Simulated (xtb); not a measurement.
## Geometry relaxation of CH$_{7}$N$_{2}$Si (part 5 of 5)

Continued. System: CH$_{7}$N$_{2}$Si, multiplicity 2, SMILES [CH2][SiH](N)N. Method: GFN1-xTB (xtb 6.7.1 later snapshot). 

Geometry of the input (Å):
```
C  -1.0298  1.3998  -0.0700
Si 0.4707  0.2004  0.0556
N  0.1585  -0.6760  1.4926
N  0.7178  -0.8118  -1.3199
H  -1.4424  1.8213  -0.9819
H  -1.6025  1.6160  0.8275
H  1.7244  0.9415  0.1361
H  0.9201  -1.3389  1.9369
H  -0.6971  -1.1139  1.8104
H  0.9751  -0.4873  -2.1436
H  -0.0858  -1.4648  -1.5542
```

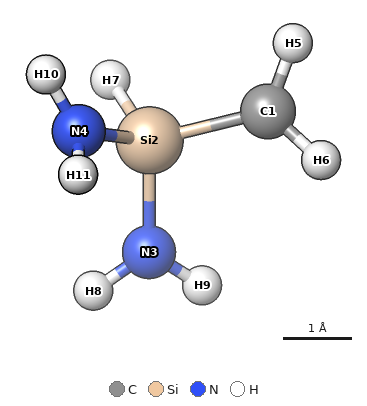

*The geometry at step 24 of the log (ball-and-stick view, seen at an oblique angle; atoms are numbered from 1 in the order of the input).*

Trajectory as extended XYZ, continued:
```
11
Properties=species:S:1:pos:R:3 step=17 energy=-385.19114
C    -1.0526    1.3532   -0.0201
Si    0.4195    0.2491    0.0507
N     0.1976   -0.7666    1.4140
N     0.5987   -0.8093   -1.3191
H    -1.1206    2.2234   -0.6686
H    -1.9840    1.2011    0.5271
H     1.6515    1.0109    0.0558
H     0.8077   -1.5302    1.6680
H    -0.5011   -0.6510    2.1340
H     1.0930   -0.5874   -2.1662
H    -0.0005   -1.6069   -1.4859
11
Properties=species:S:1:pos:R:3 step=18 energy=-385.19074
C    -1.0489    1.3507   -0.0243
Si    0.4207    0.2437    0.0573
N     0.1983   -0.7737    1.4162
N     0.5953   -0.8027   -1.3162
H    -1.1215    2.2012   -0.6739
H    -1.9849    1.2072    0.5037
H     1.6511    1.0054    0.0721
H     0.8038   -1.5382    1.6674
H    -0.4769   -0.6413    2.1490
H     1.0892   -0.5792   -2.1640
H    -0.0170   -1.5869   -1.4979
11
Properties=species:S:1:pos:R:3 step=19 energy=-385.19544
C    -1.0571    1.3449   -0.0258
Si    0.4132    0.2413    0.0546
N     0.1964   -0.7778    1.4138
N     0.5949   -0.8078   -1.3121
H    -1.1030    2.2394   -0.6431
H    -2.0100    1.1776    0.4651
H     1.6380    1.0129    0.0688
H     0.7900   -1.5645    1.6415
H    -0.4379   -0.6031    2.1853
H     1.1046   -0.5929   -2.1567
H    -0.0200   -1.5838   -1.5019
11
Properties=species:S:1:pos:R:3 step=20 energy=-385.19668
C    -1.0534    1.3496   -0.0221
Si    0.4139    0.2403    0.0507
N     0.1963   -0.7727    1.4190
N     0.5889   -0.8046   -1.3222
H    -1.1067    2.2410   -0.6480
H    -2.0074    1.1748    0.4781
H     1.6464    1.0001    0.0695
H     0.7944   -1.5452    1.6628
H    -0.4514   -0.6153    2.1698
H     1.0965   -0.5860   -2.1646
H    -0.0086   -1.5957   -1.5034
11
Properties=species:S:1:pos:R:3 step=21 energy=-385.19790
C    -1.0444    1.3616   -0.0038
Si    0.4168    0.2422    0.0536
N     0.1950   -0.7735    1.4204
N     0.5859   -0.8002   -1.3235
H    -1.1157    2.2265   -0.6604
H    -2.0071    1.1663    0.4640
H     1.6524    0.9973    0.0708
H     0.7858   -1.5544    1.6576
H    -0.4439   -0.6064    2.1793
H     1.0943   -0.5796   -2.1646
H    -0.0100   -1.5936   -1.5037
11
Properties=species:S:1:pos:R:3 step=22 energy=-385.19970
C    -1.0504    1.3532   -0.0152
Si    0.4170    0.2421    0.0522
N     0.1918   -0.7733    1.4200
N     0.5885   -0.8012   -1.3248
H    -1.1174    2.2290   -0.6517
H    -2.0021    1.1687    0.4699
H     1.6527    0.9979    0.0693
H     0.7766   -1.5604    1.6536
H    -0.4389   -0.5956    2.1857
H     1.0955   -0.5761   -2.1652
H    -0.0042   -1.5979   -1.5041
11
Properties=species:S:1:pos:R:3 step=23 energy=-385.20058
C    -1.0518    1.3514   -0.0185
Si    0.4173    0.2425    0.0523
N     0.1897   -0.7740    1.4194
N     0.5896   -0.8015   -1.3244
H    -1.1189    2.2297   -0.6522
H    -2.0014    1.1668    0.4721
H     1.6527    0.9987    0.0694
H     0.7671   -1.5679    1.6478
H    -0.4304   -0.5866    2.1913
H     1.0955   -0.5729   -2.1645
H    -0.0003   -1.6000   -1.5033
11
Properties=species:S:1:pos:R:3 step=24 energy=-385.20247
C    -1.0543    1.3498   -0.0245
Si    0.4181    0.2450    0.0539
N     0.1818   -0.7774    1.4160
N     0.5940   -0.8026   -1.3204
H    -1.1272    2.2295   -0.6577
H    -2.0006    1.1587    0.4744
H     1.6517    1.0040    0.0707
H     0.7252   -1.6032    1.6197
H    -0.3903   -0.5489    2.2164
H     1.0949   -0.5602   -2.1599
H     0.0157   -1.6086   -1.4990
11
Properties=species:S:1:pos:R:3 step=25 energy=-385.20323
C    -1.0543    1.3519   -0.0239
Si    0.4171    0.2458    0.0544
N     0.1818   -0.7784    1.4149
N     0.5950   -0.8037   -1.3174
H    -1.1271    2.2313   -0.6585
H    -2.0029    1.1589    0.4715
H     1.6492    1.0072    0.0708
H     0.7179   -1.6089    1.6131
H    -0.3802   -0.5468    2.2186
H     1.0940   -0.5601   -2.1576
H     0.0186   -1.6108   -1.4964
11
Properties=species:S:1:pos:R:3 step=26 energy=-385.20409
C    -1.0558    1.3558   -0.0235
Si    0.4144    0.2476    0.0555
N     0.1802   -0.7809    1.4120
N     0.5981   -0.8062   -1.3111
H    -1.1278    2.2352   -0.6575
H    -2.0086    1.1587    0.4616
H     1.6430    1.0151    0.0710
H     0.6942   -1.6286    1.5926
H    -0.3499   -0.5339    2.2321
H     1.0927   -0.5582   -2.1528
H     0.0286   -1.6181   -1.4904
11
Properties=species:S:1:pos:R:3 step=27 energy=-385.20451
C    -1.0591    1.3588   -0.0239
Si    0.4101    0.2487    0.0556
N     0.1815   -0.7818    1.4105
N     0.6005   -0.8089   -1.3056
H    -1.1219    2.2440   -0.6496
H    -2.0179    1.1613    0.4467
H     1.6347    1.0235    0.0703
H     0.6814   -1.6393    1.5773
H    -0.3270   -0.5331    2.2417
H     1.0916   -0.5622   -2.1498
H     0.0354   -1.6247   -1.4837
11
Properties=species:S:1:pos:R:3 step=28 energy=-385.20452
C    -1.0627    1.3594   -0.0273
Si    0.4077    0.2505    0.0563
N     0.1810   -0.7823    1.4098
N     0.6024   -0.8103   -1.3015
H    -1.1176    2.2524   -0.6432
H    -2.0257    1.1583    0.4338
H     1.6293    1.0303    0.0699
H     0.6635   -1.6553    1.5594
H    -0.3020   -0.5238    2.2564
H     1.0904   -0.5625   -2.1473
H     0.0427   -1.6304   -1.4767
11
Properties=species:S:1:pos:R:3 step=29 energy=-385.20477
C    -1.0624    1.3585   -0.0276
Si    0.4083    0.2504    0.0563
N     0.1824   -0.7812    1.4111
N     0.6010   -0.8094   -1.3030
H    -1.1153    2.2534   -0.6415
H    -2.0259    1.1574    0.4324
H     1.6307    1.0286    0.0699
H     0.6715   -1.6488    1.5647
H    -0.3102   -0.5301    2.2529
H     1.0899   -0.5643   -2.1490
H     0.0390   -1.6282   -1.4767
11
Properties=species:S:1:pos:R:3 step=30 energy=-385.20486
C    -1.0620    1.3589   -0.0281
Si    0.4089    0.2511    0.0571
N     0.1842   -0.7805    1.4125
N     0.5991   -0.8083   -1.3033
H    -1.1118    2.2563   -0.6383
H    -2.0283    1.1541    0.4242
H     1.6318    1.0283    0.0709
H     0.6773   -1.6450    1.5656
H    -0.3131   -0.5358    2.2526
H     1.0878   -0.5662   -2.1501
H     0.0353   -1.6266   -1.4735
```

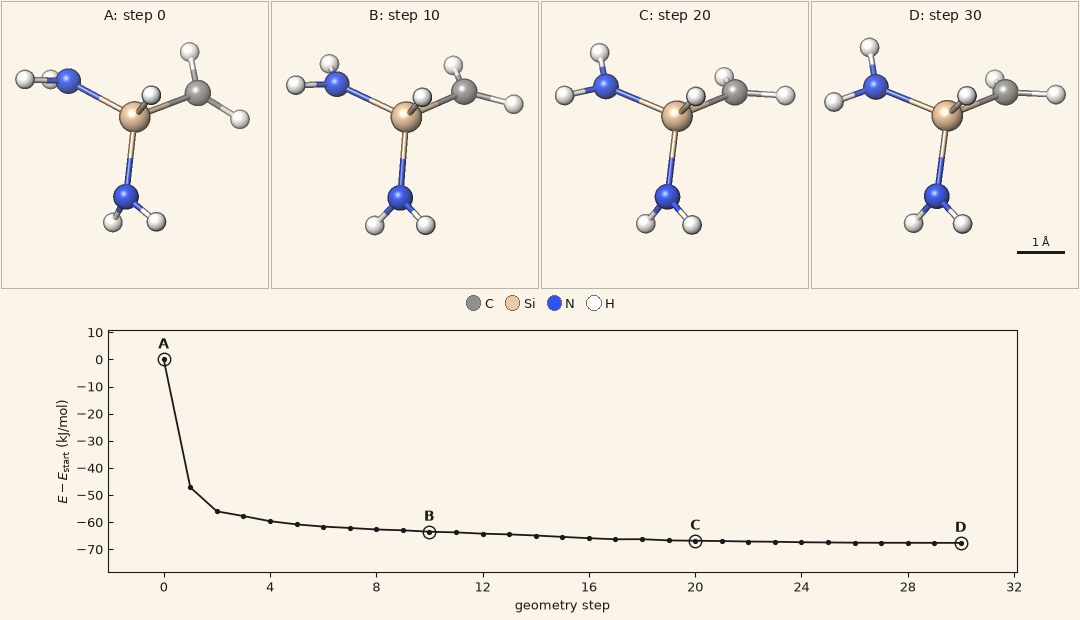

*Frames of the relaxation (ball-and-stick view, seen at a tilt) above the curves, on which the letters mark them (steps are counted from 0).*

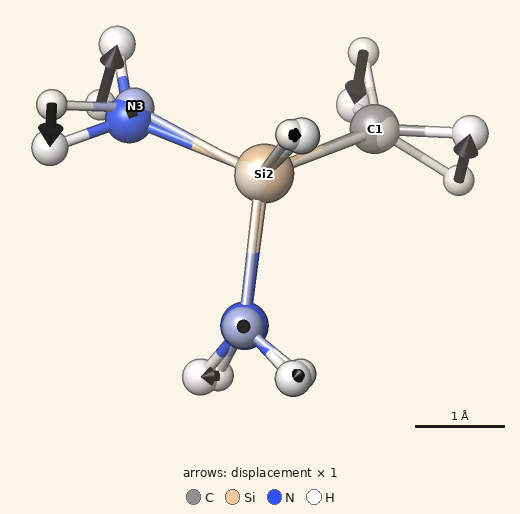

*Start (faint) and end (solid) with the displacements as black arrows, at true length (ball-and-stick view, seen at a tilt). The two geometries are laid on each other by the best rigid fit.*

H9 moves most after the best rigid fit: 0.82 Å. Largest moves by element: H 0.82 Å, N 0.14 Å, Si 0.08 Å, C 0.07 Å. Among the contacts that change: N3–H8 1.103 → 1.007 Å, N4–H10 0.922 → 1.007 Å, C1–Si2 1.925 → 1.843 Å, N4–H11 1.062 → 1.008 Å. Among the angles that change: Si2–N4–H11 115.4° → 124.5°, N3–Si2–N4 113.3° → 105.4°, H8–N3–H9 101.4° → 108.9°. After 30 geometry steps the energy has fallen by 67.6 kJ/mol. (Atoms are counted from 1 in the order of the input.)

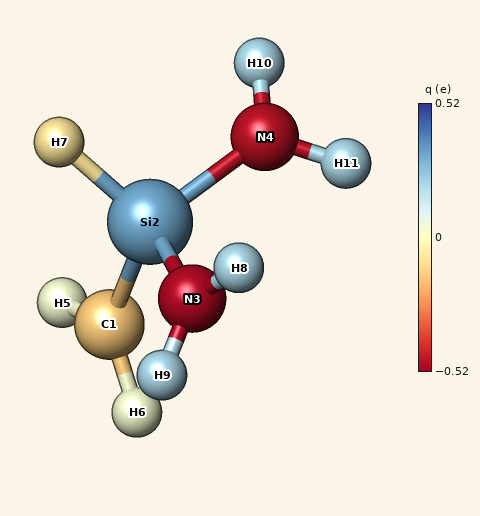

*Mulliken charges, as the colour of each atom (ball-and-stick view, seen at a tilt; atoms are numbered from 1 in the order of the input).*

By element: C −0.14, Si +0.31, N −0.49 to −0.47 and H −0.08 to +0.20 e.

Results in brief:

```tsv
quantity	value
outcome	converged
electrons treated	25
total energy	−14.156018 hartree
dispersion energy	−0.003376 hartree
basis functions	36
dipole moment	1.77 D
hardware	1 thread of Arm Neoverse N1, 16 GiB of memory available, shared host
peak memory	0.074 GiB
```

Settings noted for this run: method = gfn1-xtb; task = optimise; x = {"model_hessian": "lindh-d2"}; opt_level = normal; partner = base. Also noted for this run: no spin polarisation: high-spin states lie too high.

Timing: the xtb run behind this (11 atoms in its input) took 0.34 s on one thread of Arm Neoverse N1. Command: `xtb input.xyz --opt normal --gfn 1 -I xcontrol | tee input.out`. The machine was shared, so the time is rough.
